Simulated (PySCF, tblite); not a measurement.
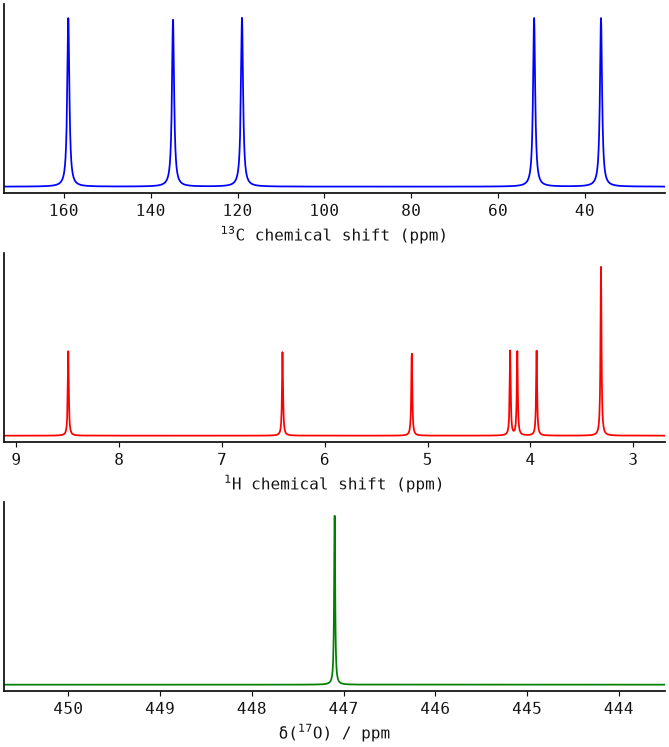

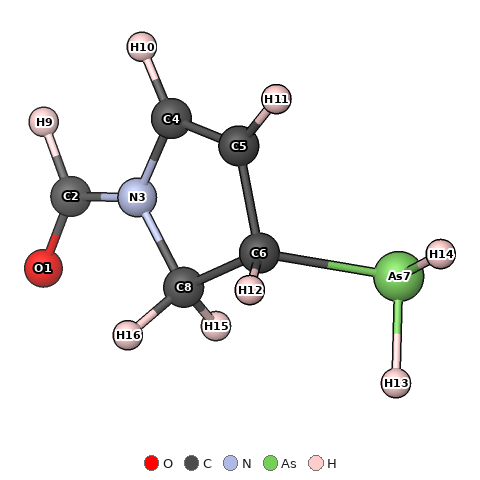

Spectrum and numbered structure of C₅H₈AsNO, SMILES O=CN1C=C[C@H]([AsH2])C1. GIAO shifts, PBE0/pcSseg-1 with PySCF 2.14.0, at a GFN2-xTB geometry (a minimum by its frequencies), against TMS for ¹³C, TMS for ¹H and H₂O for ¹⁷O computed at the same level (¹⁷O: a single water molecule, while the usual scale starts at liquid water and gives values some tens of ppm lower). Gas phase, fully decoupled, line heights follow the number of nuclei, widths are arbitrary (no quadrupolar broadening); values of one conformer, averaged over methyl-type rotors and exact or near symmetry; other conformers aren't averaged in.

Q: Which atoms give which ¹³C line?

A:
| δ (ppm) | nuclei | atoms |
| --- | --- | --- |
| 159.0 | 1 | C2 |
| 134.9 | 1 | C4 |
| 119.0 | 1 | C5 |
| 51.7 | 1 | C8 |
| 36.3 | 1 | C6 |

Q: Assign the ¹H signals to the numbered atoms.

A:
| δ (ppm) | nuclei | atoms |
| --- | --- | --- |
| 8.50 | 1 | H9 |
| 6.41 | 1 | H10 |
| 5.15 | 1 | H11 |
| 4.20 | 1 | H12 |
| 4.13 | 1 | H16 |
| 3.94 | 1 | H15 |
| 3.31 | 2 | H13, H14 |

The order of signals that lie close, as those under 0.08 ppm apart, is within the error of the method.

Q: Where does the ¹⁷O line lie?

A: At 447.1 ppm (O1).

Caveats: the tight-binding geometry is rougher than a DFT one and adds to the error; relativity, spin-orbit coupling included, is left out, which matters for As nuclei and their neighbours.

Wall times with 16 atoms in the input: PBE0/pcSseg-1 NMR shielding in PySCF, 54 s, on one thread of Intel Xeon. Time covers all that its run computed. The hosts were shared, so the times are rough.
